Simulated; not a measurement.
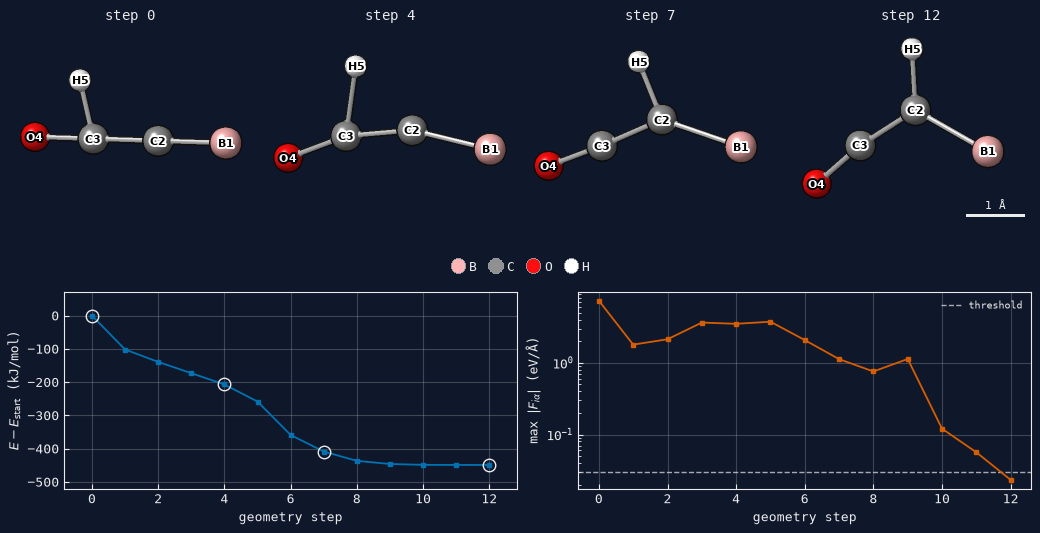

Frames of a relaxation of C$_{2}$HBO, marked on the history of the run. The picture is a ball-and-stick view, seen at a tilt.



Level of theory: RKS PBE-D4/def2-SVP.

The input:
```yaml
crystal:
  periodic: [false, false, false]
  atoms:
    - {symbol: B, position_ang: [-0.720043, 1.025848, -0.398259]}
    - {symbol: C, position_ang: [0.014117, -0.020280, 0.008174]}
    - {symbol: C, position_ang: [0.717230, -1.021932, 0.396847]}
    - {symbol: O, position_ang: [1.349992, -1.923350, 0.746610]}
    - {symbol: H, position_ang: [0.332405, -1.125084, 1.379125]}
basis:
  gaussian: {orbitals: def2-SVP}
hamiltonian: {xc: pbe, dispersion: d4}
relax: {f_tol: 0.03, max_steps: 250}
```

Launched with:
```bash
dft run in.yaml --threads 2 --pin off --events-out ev --progress --plain --max-ram 4352MiB
```

### What happens along the run?

After 12 geometry steps the energy has fallen by 448.9 kJ/mol. Largest force component: 7.3 eV/Å at the start, 0.023 eV/Å at the end. The largest move after the best rigid fit is that of H5, 1.24 Å. Largest moves by element: H 1.24 Å, O 0.84 Å, C 0.67 Å, B 0.41 Å. Near-neighbour distances that change, for instance: O4–H5 1.440 → 3.261 Å, C3–H5 1.060 → 2.132 Å, C2–H5 1.789 → 1.104 Å, B1–C2 1.341 → 1.538 Å. New bonds form, among them: C2–H5 (1.79 → 1.10 Å). Bonds break, among them: C3–H5 (1.06 → 2.13 Å). Among the angles between lasting bonds that change: B1–C2–C3 180.0° → 122.8°, C2–C3–O4 180.0° → 172.5°. Cost: 9.5 s on 2 threads of Intel Xeon Platinum 8223CL @ 3.00GHz (shared host). From step 0 to 4: O and H atoms move most (0.42 Å), energy −206.9 kJ/mol. From step 4 to 7: H5 moves most (0.47 Å), energy −201.7 kJ/mol. From step 7 to 12: H5 moves most (0.39 Å), energy −40.2 kJ/mol.
